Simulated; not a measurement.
Run report: CH6FOSn, molecular dynamics (part 2 of 3)

Continued. System: CH6FOSn, multiplicity 2. Method: UKS PBE-D4/def2-mTZVP. It belongs to a series of runs on one base structure; here: dynamics from the highest image of the converged band.

Geometry of the input (Å):
```
Sn 0.0365  0.0120  0.2176
H  -0.2104  -0.6594  2.0440
C  2.0228  0.0214  -0.5746
H  2.4022  -1.0071  -0.5648
H  2.0144  0.3945  -1.6064
H  2.6596  0.6588  0.0485
H  -1.1073  1.2625  -0.1117
O  -0.6823  -1.7298  -0.5417
H  -1.6210  -1.8699  -0.3109
F  0.5229  0.6723  2.2536
```

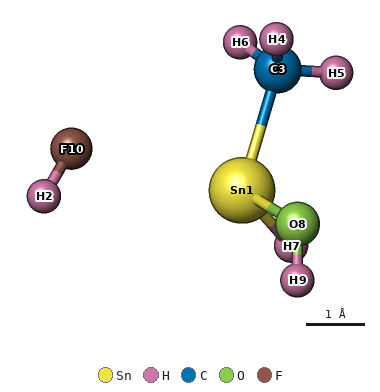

*The geometry at step 144 of the log (ball-and-stick view, seen at a tilt; atoms are numbered from 1 in the order of the input).*

Output, continued:
```
md step    91: t =    45.50 fs  T =   433.6 K  F+E_penalty+E_count = -11724.74986485 eV  E_kin = 0.448347 eV  conserved = -11724.30151746 eV  (37 SCF iters, 3 dispersion substeps)
md step    92: t =    46.00 fs  T =   426.2 K  F+E_penalty+E_count = -11724.74205586 eV  E_kin = 0.440700 eV  conserved = -11724.30135600 eV  (36 SCF iters, 3 dispersion substeps)
md step    93: t =    46.50 fs  T =   461.0 K  F+E_penalty+E_count = -11724.77819254 eV  E_kin = 0.476760 eV  conserved = -11724.30143207 eV  (35 SCF iters, 3 dispersion substeps)
md step    94: t =    47.00 fs  T =   536.7 K  F+E_penalty+E_count = -11724.85690455 eV  E_kin = 0.554968 eV  conserved = -11724.30193645 eV  (33 SCF iters, 3 dispersion substeps)
md step    95: t =    47.50 fs  T =   644.9 K  F+E_penalty+E_count = -11724.97010133 eV  E_kin = 0.666848 eV  conserved = -11724.30325300 eV  (34 SCF iters, 3 dispersion substeps)
md step    96: t =    48.00 fs  T =   765.7 K  F+E_penalty+E_count = -11725.09766211 eV  E_kin = 0.791800 eV  conserved = -11724.30586173 eV  (34 SCF iters, 3 dispersion substeps)
md step    97: t =    48.50 fs  T =   862.3 K  F+E_penalty+E_count = -11725.20155059 eV  E_kin = 0.891662 eV  conserved = -11724.30988903 eV  (33 SCF iters, 3 dispersion substeps)
md step    98: t =    49.00 fs  T =   882.9 K  F+E_penalty+E_count = -11725.22692468 eV  E_kin = 0.913002 eV  conserved = -11724.31392268 eV  (33 SCF iters, 3 dispersion substeps)
md step    99: t =    49.50 fs  T =   787.3 K  F+E_penalty+E_count = -11725.12771989 eV  E_kin = 0.814104 eV  conserved = -11724.31361589 eV  (33 SCF iters, 3 dispersion substeps)
md step   100: t =    50.00 fs  T =   605.2 K  F+E_penalty+E_count = -11724.93057230 eV  E_kin = 0.625804 eV  conserved = -11724.30476829 eV  (33 SCF iters, 3 dispersion substeps)
md step   101: t =    50.50 fs  T =   469.6 K  F+E_penalty+E_count = -11724.78007116 eV  E_kin = 0.485622 eV  conserved = -11724.29444944 eV  (34 SCF iters, 3 dispersion substeps)
md step   102: t =    51.00 fs  T =   510.0 K  F+E_penalty+E_count = -11724.82471338 eV  E_kin = 0.527423 eV  conserved = -11724.29729072 eV  (36 SCF iters, 3 dispersion substeps)
md step   103: t =    51.50 fs  T =   692.1 K  F+E_penalty+E_count = -11725.02463735 eV  E_kin = 0.715726 eV  conserved = -11724.30891142 eV  (34 SCF iters, 3 dispersion substeps)
md step   104: t =    52.00 fs  T =   863.3 K  F+E_penalty+E_count = -11725.20735485 eV  E_kin = 0.892685 eV  conserved = -11724.31466948 eV  (34 SCF iters, 3 dispersion substeps)
md step   105: t =    52.50 fs  T =   924.2 K  F+E_penalty+E_count = -11725.26844091 eV  E_kin = 0.955645 eV  conserved = -11724.31279545 eV  (33 SCF iters, 3 dispersion substeps)
md step   106: t =    53.00 fs  T =   877.7 K  F+E_penalty+E_count = -11725.21609919 eV  E_kin = 0.907615 eV  conserved = -11724.30848456 eV  (34 SCF iters, 3 dispersion substeps)
md step   107: t =    53.50 fs  T =   773.7 K  F+E_penalty+E_count = -11725.10494187 eV  E_kin = 0.800018 eV  conserved = -11724.30492388 eV  (35 SCF iters, 3 dispersion substeps)
md step   108: t =    54.00 fs  T =   660.5 K  F+E_penalty+E_count = -11724.98573680 eV  E_kin = 0.682993 eV  conserved = -11724.30274379 eV  (35 SCF iters, 3 dispersion substeps)
md step   109: t =    54.50 fs  T =   570.5 K  F+E_penalty+E_count = -11724.89158109 eV  E_kin = 0.589973 eV  conserved = -11724.30160771 eV  (36 SCF iters, 3 dispersion substeps)
md step   110: t =    55.00 fs  T =   521.7 K  F+E_penalty+E_count = -11724.84054364 eV  E_kin = 0.539446 eV  conserved = -11724.30109776 eV  (37 SCF iters, 3 dispersion substeps)
md step   111: t =    55.50 fs  T =   522.2 K  F+E_penalty+E_count = -11724.84098118 eV  E_kin = 0.539990 eV  conserved = -11724.30099089 eV  (36 SCF iters, 3 dispersion substeps)
md step   112: t =    56.00 fs  T =   573.7 K  F+E_penalty+E_count = -11724.89458565 eV  E_kin = 0.593275 eV  conserved = -11724.30131066 eV  (34 SCF iters, 3 dispersion substeps)
md step   113: t =    56.50 fs  T =   670.8 K  F+E_penalty+E_count = -11724.99601443 eV  E_kin = 0.693694 eV  conserved = -11724.30232027 eV  (35 SCF iters, 3 dispersion substeps)
md step   114: t =    57.00 fs  T =   797.5 K  F+E_penalty+E_count = -11725.12918497 eV  E_kin = 0.824716 eV  conserved = -11724.30446929 eV  (34 SCF iters, 3 dispersion substeps)
md step   115: t =    57.50 fs  T =   921.8 K  F+E_penalty+E_count = -11725.26139688 eV  E_kin = 0.953253 eV  conserved = -11724.30814402 eV  (34 SCF iters, 3 dispersion substeps)
md step   116: t =    58.00 fs  T =   993.2 K  F+E_penalty+E_count = -11725.33984357 eV  E_kin = 1.027011 eV  conserved = -11724.31283245 eV  (33 SCF iters, 3 dispersion substeps)
md step   117: t =    58.50 fs  T =   955.8 K  F+E_penalty+E_count = -11725.30385002 eV  E_kin = 0.988413 eV  conserved = -11724.31543743 eV  (34 SCF iters, 3 dispersion substeps)
md step   118: t =    59.00 fs  T =   797.4 K  F+E_penalty+E_count = -11725.13481821 eV  E_kin = 0.824533 eV  conserved = -11724.31028512 eV  (34 SCF iters, 3 dispersion substeps)
md step   119: t =    59.50 fs  T =   611.7 K  F+E_penalty+E_count = -11724.93058448 eV  E_kin = 0.632593 eV  conserved = -11724.29799158 eV  (34 SCF iters, 3 dispersion substeps)
md step   120: t =    60.00 fs  T =   562.1 K  F+E_penalty+E_count = -11724.87502789 eV  E_kin = 0.581241 eV  conserved = -11724.29378658 eV  (34 SCF iters, 3 dispersion substeps)
md step   121: t =    60.50 fs  T =   699.0 K  F+E_penalty+E_count = -11725.02705118 eV  E_kin = 0.722819 eV  conserved = -11724.30423213 eV  (36 SCF iters, 3 dispersion substeps)
md step   122: t =    61.00 fs  T =   892.8 K  F+E_penalty+E_count = -11725.23726318 eV  E_kin = 0.923232 eV  conserved = -11724.31403166 eV  (34 SCF iters, 3 dispersion substeps)
md step   123: t =    61.50 fs  T =   998.7 K  F+E_penalty+E_count = -11725.34745491 eV  E_kin = 1.032766 eV  conserved = -11724.31468877 eV  (34 SCF iters, 3 dispersion substeps)
md step   124: t =    62.00 fs  T =   980.7 K  F+E_penalty+E_count = -11725.32464801 eV  E_kin = 1.014169 eV  conserved = -11724.31047909 eV  (34 SCF iters, 3 dispersion substeps)
md step   125: t =    62.50 fs  T =   880.9 K  F+E_penalty+E_count = -11725.21706425 eV  E_kin = 0.910911 eV  conserved = -11724.30615280 eV  (34 SCF iters, 3 dispersion substeps)
md step   126: t =    63.00 fs  T =   755.6 K  F+E_penalty+E_count = -11725.08457759 eV  E_kin = 0.781320 eV  conserved = -11724.30325762 eV  (34 SCF iters, 3 dispersion substeps)
md step   127: t =    63.50 fs  T =   646.7 K  F+E_penalty+E_count = -11724.97040910 eV  E_kin = 0.668728 eV  conserved = -11724.30168127 eV  (35 SCF iters, 3 dispersion substeps)
md step   128: t =    64.00 fs  T =   578.6 K  F+E_penalty+E_count = -11724.89930702 eV  E_kin = 0.598336 eV  conserved = -11724.30097077 eV  (34 SCF iters, 3 dispersion substeps)
md step   129: t =    64.50 fs  T =   562.9 K  F+E_penalty+E_count = -11724.88285431 eV  E_kin = 0.582046 eV  conserved = -11724.30080871 eV  (36 SCF iters, 3 dispersion substeps)
md step   130: t =    65.00 fs  T =   602.1 K  F+E_penalty+E_count = -11724.92373316 eV  E_kin = 0.622609 eV  conserved = -11724.30112411 eV  (35 SCF iters, 3 dispersion substeps)
md step   131: t =    65.50 fs  T =   691.1 K  F+E_penalty+E_count = -11725.01671755 eV  E_kin = 0.714617 eV  conserved = -11724.30210035 eV  (35 SCF iters, 3 dispersion substeps)
md step   132: t =    66.00 fs  T =   814.2 K  F+E_penalty+E_count = -11725.14611319 eV  E_kin = 0.841969 eV  conserved = -11724.30414392 eV  (34 SCF iters, 3 dispersion substeps)
md step   133: t =    66.50 fs  T =   940.7 K  F+E_penalty+E_count = -11725.28043151 eV  E_kin = 0.972748 eV  conserved = -11724.30768325 eV  (34 SCF iters, 3 dispersion substeps)
md step   134: t =    67.00 fs  T =  1020.9 K  F+E_penalty+E_count = -11725.36811541 eV  E_kin = 1.055700 eV  conserved = -11724.31241586 eV  (34 SCF iters, 3 dispersion substeps)
md step   135: t =    67.50 fs  T =   997.0 K  F+E_penalty+E_count = -11725.34659059 eV  E_kin = 1.030978 eV  conserved = -11724.31561231 eV  (34 SCF iters, 3 dispersion substeps)
md step   136: t =    68.00 fs  T =   847.2 K  F+E_penalty+E_count = -11725.18760368 eV  E_kin = 0.876097 eV  conserved = -11724.31150630 eV  (34 SCF iters, 3 dispersion substeps)
md step   137: t =    68.50 fs  T =   653.7 K  F+E_penalty+E_count = -11724.97512388 eV  E_kin = 0.675950 eV  conserved = -11724.29917366 eV  (34 SCF iters, 3 dispersion substeps)
md step   138: t =    69.00 fs  T =   583.1 K  F+E_penalty+E_count = -11724.89611382 eV  E_kin = 0.602949 eV  conserved = -11724.29316475 eV  (35 SCF iters, 3 dispersion substeps)
md step   139: t =    69.50 fs  T =   707.8 K  F+E_penalty+E_count = -11725.03481564 eV  E_kin = 0.731903 eV  conserved = -11724.30291312 eV  (35 SCF iters, 3 dispersion substeps)
md step   140: t =    70.00 fs  T =   908.0 K  F+E_penalty+E_count = -11725.25276361 eV  E_kin = 0.938972 eV  conserved = -11724.31379148 eV  (34 SCF iters, 3 dispersion substeps)
md step   141: t =    70.50 fs  T =  1027.5 K  F+E_penalty+E_count = -11725.37777886 eV  E_kin = 1.062482 eV  conserved = -11724.31529680 eV  (34 SCF iters, 3 dispersion substeps)
md step   142: t =    71.00 fs  T =  1017.7 K  F+E_penalty+E_count = -11725.36350701 eV  E_kin = 1.052340 eV  conserved = -11724.31116738 eV  (34 SCF iters, 3 dispersion substeps)
md step   143: t =    71.50 fs  T =   917.6 K  F+E_penalty+E_count = -11725.25550393 eV  E_kin = 0.948909 eV  conserved = -11724.30659458 eV  (34 SCF iters, 3 dispersion substeps)
md step   144: t =    72.00 fs  T =   786.4 K  F+E_penalty+E_count = -11725.11662662 eV  E_kin = 0.813191 eV  conserved = -11724.30343543 eV  (34 SCF iters, 3 dispersion substeps)
md step   145: t =    72.50 fs  T =   669.4 K  F+E_penalty+E_count = -11724.99392911 eV  E_kin = 0.692260 eV  conserved = -11724.30166900 eV  (34 SCF iters, 3 dispersion substeps)
md step   146: t =    73.00 fs  T =   594.0 K  F+E_penalty+E_count = -11724.91509667 eV  E_kin = 0.614245 eV  conserved = -11724.30085123 eV  (35 SCF iters, 3 dispersion substeps)
md step   147: t =    73.50 fs  T =   573.2 K  F+E_penalty+E_count = -11724.89342399 eV  E_kin = 0.592768 eV  conserved = -11724.30065646 eV  (36 SCF iters, 3 dispersion substeps)
md step   148: t =    74.00 fs  T =   610.3 K  F+E_penalty+E_count = -11724.93213572 eV  E_kin = 0.631135 eV  conserved = -11724.30100110 eV  (36 SCF iters, 3 dispersion substeps)
md step   149: t =    74.50 fs  T =   699.6 K  F+E_penalty+E_count = -11725.02554180 eV  E_kin = 0.723486 eV  conserved = -11724.30205590 eV  (35 SCF iters, 3 dispersion substeps)
md step   150: t =    75.00 fs  T =   824.4 K  F+E_penalty+E_count = -11725.15668616 eV  E_kin = 0.852474 eV  conserved = -11724.30421257 eV  (33 SCF iters, 3 dispersion substeps)
md step   151: t =    75.50 fs  T =   952.0 K  F+E_penalty+E_count = -11725.29227645 eV  E_kin = 0.984396 eV  conserved = -11724.30788040 eV  (34 SCF iters, 3 dispersion substeps)
md step   152: t =    76.00 fs  T =  1031.0 K  F+E_penalty+E_count = -11725.37881367 eV  E_kin = 1.066113 eV  conserved = -11724.31270101 eV  (34 SCF iters, 3 dispersion substeps)
md step   153: t =    76.50 fs  T =  1002.7 K  F+E_penalty+E_count = -11725.35266525 eV  E_kin = 1.036865 eV  conserved = -11724.31579979 eV  (34 SCF iters, 3 dispersion substeps)
md step   154: t =    77.00 fs  T =   847.4 K  F+E_penalty+E_count = -11725.18755594 eV  E_kin = 0.876271 eV  conserved = -11724.31128463 eV  (34 SCF iters, 3 dispersion substeps)
md step   155: t =    77.50 fs  T =   652.7 K  F+E_penalty+E_count = -11724.97354534 eV  E_kin = 0.674910 eV  conserved = -11724.29863518 eV  (35 SCF iters, 3 dispersion substeps)
md step   156: t =    78.00 fs  T =   588.3 K  F+E_penalty+E_count = -11724.90145496 eV  E_kin = 0.608382 eV  conserved = -11724.29307268 eV  (35 SCF iters, 3 dispersion substeps)
md step   157: t =    78.50 fs  T =   721.3 K  F+E_penalty+E_count = -11725.04917724 eV  E_kin = 0.745830 eV  conserved = -11724.30334674 eV  (35 SCF iters, 3 dispersion substeps)
md step   158: t =    79.00 fs  T =   925.0 K  F+E_penalty+E_count = -11725.27058158 eV  E_kin = 0.956502 eV  conserved = -11724.31407950 eV  (32 SCF iters, 3 dispersion substeps)
md step   159: t =    79.50 fs  T =  1043.7 K  F+E_penalty+E_count = -11725.39458184 eV  E_kin = 1.079308 eV  conserved = -11724.31527371 eV  (34 SCF iters, 3 dispersion substeps)
md step   160: t =    80.00 fs  T =  1032.9 K  F+E_penalty+E_count = -11725.37913537 eV  E_kin = 1.068092 eV  conserved = -11724.31104303 eV  (34 SCF iters, 3 dispersion substeps)
md step   161: t =    80.50 fs  T =   933.3 K  F+E_penalty+E_count = -11725.27164647 eV  E_kin = 0.965134 eV  conserved = -11724.30651257 eV  (34 SCF iters, 3 dispersion substeps)
md step   162: t =    81.00 fs  T =   803.8 K  F+E_penalty+E_count = -11725.13466123 eV  E_kin = 0.831244 eV  conserved = -11724.30341719 eV  (34 SCF iters, 3 dispersion substeps)
md step   163: t =    81.50 fs  T =   689.3 K  F+E_penalty+E_count = -11725.01443627 eV  E_kin = 0.712751 eV  conserved = -11724.30168563 eV  (33 SCF iters, 3 dispersion substeps)
md step   164: t =    82.00 fs  T =   616.3 K  F+E_penalty+E_count = -11724.93818247 eV  E_kin = 0.637307 eV  conserved = -11724.30087508 eV  (36 SCF iters, 3 dispersion substeps)
md step   165: t =    82.50 fs  T =   598.0 K  F+E_penalty+E_count = -11724.91908186 eV  E_kin = 0.618399 eV  conserved = -11724.30068248 eV  (37 SCF iters, 3 dispersion substeps)
md step   166: t =    83.00 fs  T =   637.5 K  F+E_penalty+E_count = -11724.96029443 eV  E_kin = 0.659242 eV  conserved = -11724.30105244 eV  (36 SCF iters, 3 dispersion substeps)
md step   167: t =    83.50 fs  T =   728.7 K  F+E_penalty+E_count = -11725.05570078 eV  E_kin = 0.753518 eV  conserved = -11724.30218261 eV  (35 SCF iters, 3 dispersion substeps)
md step   168: t =    84.00 fs  T =   853.6 K  F+E_penalty+E_count = -11725.18716998 eV  E_kin = 0.882687 eV  conserved = -11724.30448321 eV  (33 SCF iters, 3 dispersion substeps)
md step   169: t =    84.50 fs  T =   977.6 K  F+E_penalty+E_count = -11725.31930505 eV  E_kin = 1.010965 eV  conserved = -11724.30833968 eV  (34 SCF iters, 3 dispersion substeps)
md step   170: t =    85.00 fs  T =  1047.2 K  F+E_penalty+E_count = -11725.39615997 eV  E_kin = 1.082928 eV  conserved = -11724.31323157 eV  (34 SCF iters, 3 dispersion substeps)
md step   171: t =    85.50 fs  T =  1003.9 K  F+E_penalty+E_count = -11725.35401975 eV  E_kin = 1.038117 eV  conserved = -11724.31590259 eV  (33 SCF iters, 3 dispersion substeps)
md step   172: t =    86.00 fs  T =   835.3 K  F+E_penalty+E_count = -11725.17407075 eV  E_kin = 0.863720 eV  conserved = -11724.31035083 eV  (33 SCF iters, 3 dispersion substeps)
md step   173: t =    86.50 fs  T =   641.4 K  F+E_penalty+E_count = -11724.96073978 eV  E_kin = 0.663292 eV  conserved = -11724.29744763 eV  (34 SCF iters, 3 dispersion substeps)
md step   174: t =    87.00 fs  T =   592.4 K  F+E_penalty+E_count = -11724.90614982 eV  E_kin = 0.612595 eV  conserved = -11724.29355475 eV  (35 SCF iters, 3 dispersion substeps)
md step   175: t =    87.50 fs  T =   734.8 K  F+E_penalty+E_count = -11725.06467977 eV  E_kin = 0.759849 eV  conserved = -11724.30483066 eV  (37 SCF iters, 3 dispersion substeps)
md step   176: t =    88.00 fs  T =   928.7 K  F+E_penalty+E_count = -11725.27505322 eV  E_kin = 0.960361 eV  conserved = -11724.31469221 eV  (34 SCF iters, 3 dispersion substeps)
md step   177: t =    88.50 fs  T =  1026.8 K  F+E_penalty+E_count = -11725.37671602 eV  E_kin = 1.061783 eV  conserved = -11724.31493328 eV  (33 SCF iters, 3 dispersion substeps)
md step   178: t =    89.00 fs  T =   997.6 K  F+E_penalty+E_count = -11725.34199048 eV  E_kin = 1.031573 eV  conserved = -11724.31041745 eV  (33 SCF iters, 3 dispersion substeps)
md step   179: t =    89.50 fs  T =   887.6 K  F+E_penalty+E_count = -11725.22386548 eV  E_kin = 0.917890 eV  conserved = -11724.30597559 eV  (34 SCF iters, 3 dispersion substeps)
md step   180: t =    90.00 fs  T =   755.6 K  F+E_penalty+E_count = -11725.08441852 eV  E_kin = 0.781362 eV  conserved = -11724.30305653 eV  (35 SCF iters, 3 dispersion substeps)
md step   181: t =    90.50 fs  T =   644.1 K  F+E_penalty+E_count = -11724.96757317 eV  E_kin = 0.666088 eV  conserved = -11724.30148467 eV  (34 SCF iters, 3 dispersion substeps)
md step   182: t =    91.00 fs  T =   577.7 K  F+E_penalty+E_count = -11724.89816493 eV  E_kin = 0.597366 eV  conserved = -11724.30079934 eV  (35 SCF iters, 3 dispersion substeps)
md step   183: t =    91.50 fs  T =   567.4 K  F+E_penalty+E_count = -11724.88739979 eV  E_kin = 0.586693 eV  conserved = -11724.30070661 eV  (35 SCF iters, 3 dispersion substeps)
md step   184: t =    92.00 fs  T =   614.7 K  F+E_penalty+E_count = -11724.93680511 eV  E_kin = 0.635633 eV  conserved = -11724.30117181 eV  (33 SCF iters, 3 dispersion substeps)
md step   185: t =    92.50 fs  T =   712.0 K  F+E_penalty+E_count = -11725.03870493 eV  E_kin = 0.736283 eV  conserved = -11724.30242231 eV  (33 SCF iters, 3 dispersion substeps)
md step   186: t =    93.00 fs  T =   839.6 K  F+E_penalty+E_count = -11725.17310364 eV  E_kin = 0.868211 eV  conserved = -11724.30489313 eV  (33 SCF iters, 3 dispersion substeps)
md step   187: t =    93.50 fs  T =   960.5 K  F+E_penalty+E_count = -11725.30220452 eV  E_kin = 0.993272 eV  conserved = -11724.30893250 eV  (33 SCF iters, 3 dispersion substeps)
md step   188: t =    94.00 fs  T =  1019.5 K  F+E_penalty+E_count = -11725.36799306 eV  E_kin = 1.054211 eV  conserved = -11724.31378179 eV  (33 SCF iters, 3 dispersion substeps)
md step   189: t =    94.50 fs  T =   960.4 K  F+E_penalty+E_count = -11725.30884324 eV  E_kin = 0.993152 eV  conserved = -11724.31569110 eV  (34 SCF iters, 3 dispersion substeps)
md step   190: t =    95.00 fs  T =   783.1 K  F+E_penalty+E_count = -11725.11850908 eV  E_kin = 0.809769 eV  conserved = -11724.30873981 eV  (35 SCF iters, 3 dispersion substeps)
md step   191: t =    95.50 fs  T =   603.7 K  F+E_penalty+E_count = -11724.92018530 eV  E_kin = 0.624280 eV  conserved = -11724.29590547 eV  (34 SCF iters, 3 dispersion substeps)
md step   192: t =    96.00 fs  T =   587.6 K  F+E_penalty+E_count = -11724.90204160 eV  E_kin = 0.607611 eV  conserved = -11724.29443039 eV  (37 SCF iters, 3 dispersion substeps)
md step   193: t =    96.50 fs  T =   752.3 K  F+E_penalty+E_count = -11725.08458238 eV  E_kin = 0.777887 eV  conserved = -11724.30669502 eV  (34 SCF iters, 3 dispersion substeps)
md step   194: t =    97.00 fs  T =   943.2 K  F+E_penalty+E_count = -11725.29063152 eV  E_kin = 0.975296 eV  conserved = -11724.31533546 eV  (35 SCF iters, 3 dispersion substeps)
md step   195: t =    97.50 fs  T =  1025.4 K  F+E_penalty+E_count = -11725.37490592 eV  E_kin = 1.060362 eV  conserved = -11724.31454412 eV  (33 SCF iters, 3 dispersion substeps)
md step   196: t =    98.00 fs  T =   982.5 K  F+E_penalty+E_count = -11725.32578726 eV  E_kin = 1.015967 eV  conserved = -11724.30982037 eV  (35 SCF iters, 3 dispersion substeps)
```

Time and hardware: the PBE-D4/def2-mTZVP dynamics run behind this (10 atoms in its input) took 5.7 min (wall time) on 4 threads of Arm Neoverse V2, with a peak memory of 0.21 GiB. The command was `dft run input.yaml --threads 4 --pin off --max-ram 5120MiB --backend cpu --events-out ev --progress --plain --runs-dir out`. The host was shared with other jobs. The program was a development build.
